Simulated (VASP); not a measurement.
# Density of states by layer: Ir(110)

A slab of 9 layers with Ir(110) faces, relaxed. Computed with PBE in VASP (a plane-wave cutoff of 320 eV and 8 × 11 × 1 k-points). The map gives each layer's density of states an atom. Energies come in steps of 0.2 eV.

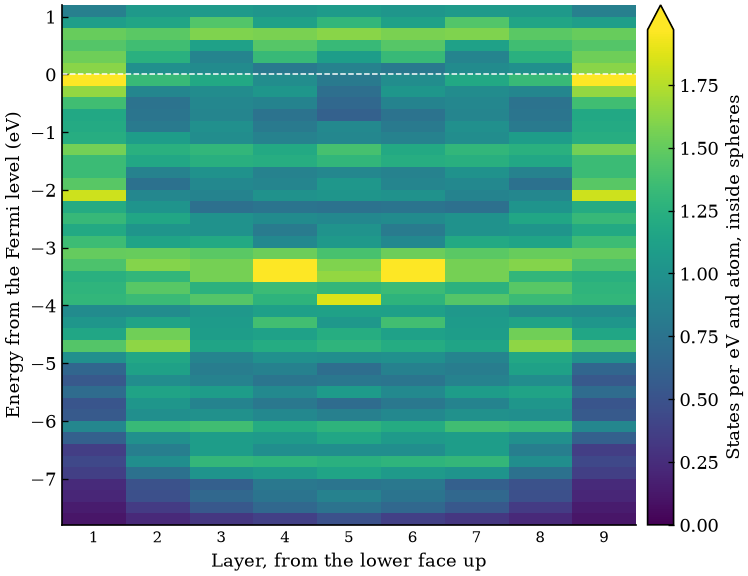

On average between −2 and 0 eV the outermost layers have 1.4 states per eV and atom, the middle layer 0.93. Real Ir(110) surfaces reconstruct, so theirs may differ. Spin–orbit coupling is left out.

Measured cost: 36 s on 4 MPI ranks of Intel Xeon 6975P-C (Granite Rapids), shared host (VASP, SCF, PBE, Ir, 9 atoms, k-mesh 8×11×1, cutoff 320 eV).
